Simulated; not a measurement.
# Polarity and tunnelling in Ir/BeO/Ru, part 6 of 6

Wanted: the change of resistance of Ir/BeO/Ru with the barrier's polarity. The lower electrode is Ir fcc(111), the upper one Ru hcp(0001); the barrier is BeO wurtzite(0001) (whole bilayers). In the first transport cell, after relaxation, the nearest pair of electrode and barrier is Ir–O at 2.18 Å, along the normal, at the lower face and Ru–Be at 2.65 Å, along the normal, at the upper one. All share a net of side 2.737 Å, which strains the lower electrode by +0.0 %, the upper one by +0.6 % and the barrier by +1.0 %, against typed lattice constants near PBE's. The first steps treat the bulk electrodes alone.

PBE DFT, plane waves, PAW files (the session's first sound run).

So far, transmission at the Fermi level (a spin, zone mean): step 5 (transmission over a wide range of energy, polarity O face on the lower …) 9.3e-5; step 6 (conductance on a fine mesh, polarity O face on the lower electrode, gap between …) 6.4e-5; step 8 (the open system: T(E), polarity Be face on the lower electrode, gap between the …) 7.4e-5; step 9 (conductance, polarity Be face on the lower electrode, gap between the …) 4.5e-5.

## Step 11: The same cell, other settings

This step: PBE DFT, plane waves, PAW files; ballistic transmission by layer matching between semi-infinite leads; changed: output.transmission.leads = null, output.transmission.kmesh = [9, 9].

System of this step: Ir/BeO/Ru. The cell holds 27 atoms: 8 Ir, 4 O, 4 Be and 11 Ru. Its edges and angles: a = 2.737 Å, b = 2.737 Å, c = 62.845 Å, α = 90.0°, β = 90.0°, γ = 120.0°. Regions: left electrode, 8 atoms (8 Ir); barrier, 8 atoms (4 O and 4 Be); right electrode, 11 atoms (11 Ru). Vacuum lies along c.

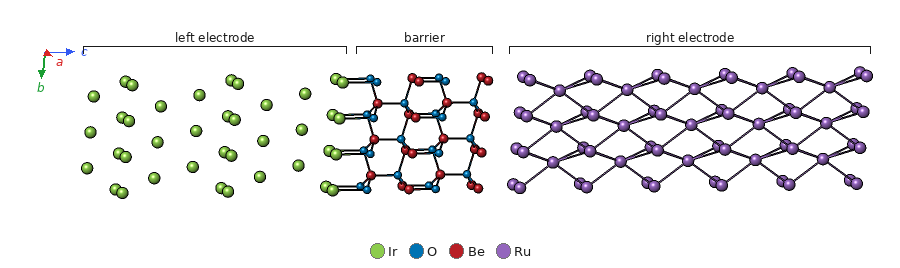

The cell of this step (iridium green, oxygen blue, beryllium red, ruthenium purple). Bonds to atoms that aren't drawn are left out. 1×3×1 cells are drawn. Some periodic images of atoms are drawn too.

This run repeats an earlier one, its twin (the spectrum run, 8 atomic planes between the electrodes, O face on the lower electrode), with two settings changed (output.transmission.kmesh, output.transmission.leads; files written aside). It is meant to test whether the mesh across the current is converged and whether the program finds a usable lead, or takes the one named. Where the input is shown as a difference, that is against the step before, not the twin.

The input, input.yaml:

```yaml
crystal:
  lattice:
    - [2.737, 0.0, 0.0]
    - [-1.3685, 2.3703115302, 0.0]
    - [0.0, 0.0, 62.8451666147]
  atoms:
    - { symbol: Ir, position: [0.66666667, 0.33333333, 0.1113848586] }
    - { symbol: Ir, position: [0.0, 0.0, 0.1469666809] }
    - { symbol: Ir, position: [0.33333333, 0.66666667, 0.1825485031] }
    - { symbol: Ir, position: [0.66666667, 0.33333333, 0.2181303254] }
    - { symbol: Ir, position: [0.0, 0.0, 0.2537121476] }
    - { symbol: Ir, position: [0.33333333, 0.66666667, 0.2892939698] }
    - { symbol: Ir, position: [0.66666667, 0.33333333, 0.3248757921] }
    - { symbol: Ir, position: [0.0, 0.0, 0.3595018735] }
    - { symbol: O, position: [0.0, 0.0, 0.3941346536] }
    - { symbol: Be, position: [0.33333333, 0.66666667, 0.4014425148] }
    - { symbol: O, position: [0.33333333, 0.66666667, 0.4284936304] }
    - { symbol: Be, position: [0.0, 0.0, 0.4365127196] }
    - { symbol: O, position: [0.0, 0.0, 0.4634118295] }
    - { symbol: Be, position: [0.33333333, 0.66666667, 0.4714174808] }
    - { symbol: O, position: [0.33333333, 0.66666667, 0.4983942982] }
    - { symbol: Be, position: [0.0, 0.0, 0.5063935079] }
    - { symbol: Ru, position: [0.0, 0.0, 0.5485437105] }
    - { symbol: Ru, position: [0.66666667, 0.33333333, 0.5819244675] }
    - { symbol: Ru, position: [0.0, 0.0, 0.6160012091] }
    - { symbol: Ru, position: [0.66666667, 0.33333333, 0.6500779506] }
    - { symbol: Ru, position: [0.0, 0.0, 0.6841546921] }
    - { symbol: Ru, position: [0.66666667, 0.33333333, 0.7182314337] }
    - { symbol: Ru, position: [0.0, 0.0, 0.7523081752] }
    - { symbol: Ru, position: [0.66666667, 0.33333333, 0.7863849167] }
    - { symbol: Ru, position: [0.0, 0.0, 0.8204616583] }
    - { symbol: Ru, position: [0.66666667, 0.33333333, 0.8545383998] }
    - { symbol: Ru, position: [0.0, 0.0, 0.8886151414] }
kpoints:
  mp_grid: { grid: [12, 12, 1] }
scf:
  occupations: { method: fermi_dirac, width: 0.1 }
  max_iter: 150
hamiltonian:
  xc: pbe
output:
  transmission: { kmesh: [9, 9], e_range: [-2, 3], de: 0.1 }
  dos: { projected: true, e_range: [-6, 5], de: 0.05 }
  write_potential: true
  write_density: true
  volumetric_format: npy
```

Started as:

```console
$ dft run input.yaml --threads 4 --pin off --max-ram 10240MiB --backend cpu --events-out ev --progress --plain --runs-dir out
```

Numbers of over 12 decimals in the logs are rounded to 6 here.

Log:

```text
[...]
Crystal: 27 atoms, lattice volume = 407.711 Å³
Basis set: ecut = 420 eV, 8005 PW (Γ)
Bands: 207, of which v1, the nominal top of the filled ones, is band 172 counted from 1 (171 counted from 0)
Symmetry: 6 space group operations
[...]
k-points: 19 of 144 (time reversal used)
[...]
SCF iter   1: F=—  HF=-162800.103180 eV  |F-HF|=—  |Δ(HF+E_count)|=         —  Δρ=5.83e-2  dr2=4.10e3  ethr=1.77e-3  ⟨swp⟩=6.9  Hψ=15875  notcnv=0  defer=52
[...]
SCF iter  11: F=-162796.566131 eV  HF=-162796.566131 eV  |F-HF|=7.56e-8  |Δ(HF+E_count)|=   7.54e-9  Δρ=2.08e-6  dr2=8.59e-8  ethr=2.91e-11  ⟨swp⟩=9.8  Hψ=13812  notcnv=0
SCF 1 converged in 11 iterations: F = -162796.566131 eV  dr2 = 8.59e-8
[...]
transmission: 186 of 1860 steps passed
transmission: 372 of 1860 steps passed
[...]
transmission: 1860 of 1860 steps passed
[...]
SCF converged after 11 iterations
Free energy (F): -162796.566131 eV
[...]
Internal energy: -162795.962162 eV  (E = F + TS)
E sigma→0 (E₀):  -162796.264147 eV
Entropy (-TS):   -0.603969 eV (-22.369 meV/atom)
Fermi energy:    15.874831 eV
[...]
--- Band table (eV; the first three rows and the last of 19) ---
  k-point 0: bands = [... 168 lower, 14.6833, 14.6833, 14.7290, 14.7290, 14.8696, 14.8696, 14.9674, 14.9674, ... 31 higher]
  k-point 1: bands = [... 168 lower, 14.5195, 14.5679, 14.7358, 14.7620, 14.8039, 14.8384, 14.9081, 14.9206, ... 31 higher]
  k-point 2: bands = [... 168 lower, 14.4011, 14.4512, 14.5322, 14.6766, 14.7079, 14.7111, 14.8190, 14.8345, ... 31 higher]
  k-point 18: bands = [... 168 lower, 16.1199, 16.1460, 16.1792, 16.3922, 16.4076, 16.4115, 16.4688, 16.7480, ... 31 higher]
--- Transmission ---
  basis      : 55 plane waves across, 107 finite elements along
  points     : 12, standing for a mesh of 9 x 9
[...]
channels       : 1.506173e0 a spin
[...]
slowest decay  : 0.0612 /Å at (0.3333, 0.3333)
[...]
channels       : 1.320988e0 a spin
[...]
slowest decay  : 0.0989 /Å at (0.2222, 0.2222)
  junction   : crystal 0 to crystal 1, 14.13 to 42.62 Å
    transmission   : 6.017123e-5 a spin
[...]
junction   : crystal 0 to crystal 0, 14.13 to 74.74 Å
    transmission   : 3.612243e-14 a spin
[...]
junction   : crystal 1 to crystal 0, 46.91 to 74.74 Å
    transmission   : 5.785275e-11 a spin
[...]
junction   : crystal 1 to crystal 1, 46.91 to 105.47 Å
    transmission   : 1.236338e-13 a spin
[...]
```

It took 2.6 min on 4 threads of Arm Neoverse V1, shared host; peak memory 2.9 GiB.

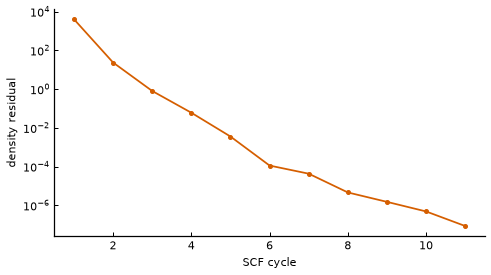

Residual by cycle in this run.

The run finished with changed settings (output.transmission.leads = null and output.transmission.kmesh = [9, 9]); it serves as a test.

The transmission at the Fermi level, both spins, is 1.2e-4 against 1.9e-4 in the twin: a change of -35 %.

The two runs compared:

```
                                           quantity  this run  sound run  difference
transmission at the Fermi level (a spin, zone mean)  6.017e-5   9.299e-5     -3.3e-5
                         channels of the lower lead    1.5062     1.5247     -0.0185
                         channels of the upper lead    1.3210     1.4506      -0.130
```

One result that differs is the transmission at the Fermi level (a spin, zone mean), 6.0e-5 against 9.3e-5.

## Step 12: Outcome

- conductance, O face on the lower electrode: 1.0e11 S/m²
- conductance, Be face on the lower electrode: 9.9e10 S/m²

In words: The two polarities differ in conductance by a factor of 1.0, which is small. The polarity here is that of growth: the two cells are two junctions, and whether a field could switch one into the other isn't tested. The distance between the electrodes differs too: it is 11.88 against 11.72 Å. The program's largest error estimate on these conductances is 65 %, from the mesh across the current, in the run that gave 9.9e10 S/m². No spin-orbit coupling, phonons, disorder or image charges enter; the interfaces are ordered, one cell wide and lattice-matched by strain. Semilocal gaps are too small, which can bring a band edge of the barrier nearer to the Fermi level than it is.

[Logs are printed without paths, hosts, clocks, repeated set-up lines and the standing remarks that a program may print on its own settings, such as how far it seeks lower states.]

[Hosts, paths, dates, database ids (printed as entryN), source tags and the programs' standing remarks are cut or masked in the printed files.]
